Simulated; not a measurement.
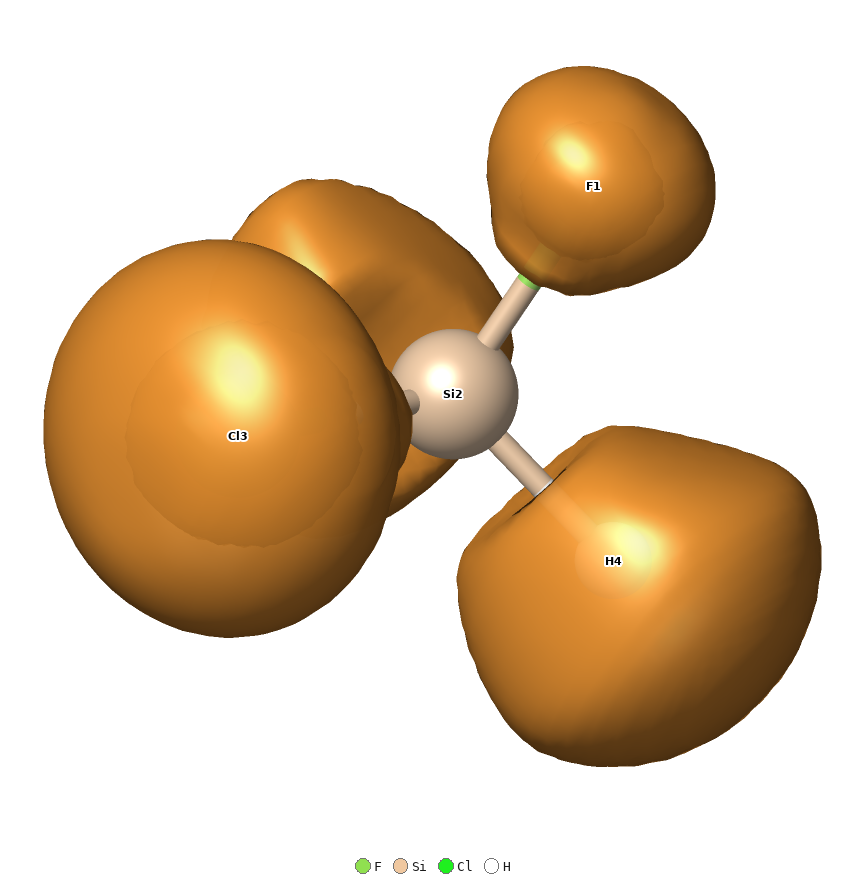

*ClFHSi (SMILES F[SiH]Cl) (doublet). Isosurface of the electron localisation function at 0.8 (orange), seen at a tilt. Core shells and regions of very low density are left out.*

Not at a stationary point (largest force 1.5 eV/Å).

These are results of SCF hf, Gaussian basis, not measurements.

Describe the localisation domains.

The surface consists of one region around a hydrogen nucleus, one region on Cl in which the atom's valence shell and bonds are merged, one lobe on Si, pointing away from the bonds (non-bonding electrons) and one region wrapped around F (its lone pairs, merged into a ring or cap).

Values along some short contacts:
Si–F (1.62 Å): the ELF peaks at about 0.85 in the valence shell of F, 0.6 Å from its nucleus, and is about 0.50 at the midpoint. Si–Cl (2.01 Å): the ELF peaks at about 0.90 between the atoms: a polar covalent bond.

The run behind this (4 atoms in its input) needed 0.58 s (wall time) on one thread of Arm Neoverse V1. The host was shared, and the program was a development build.
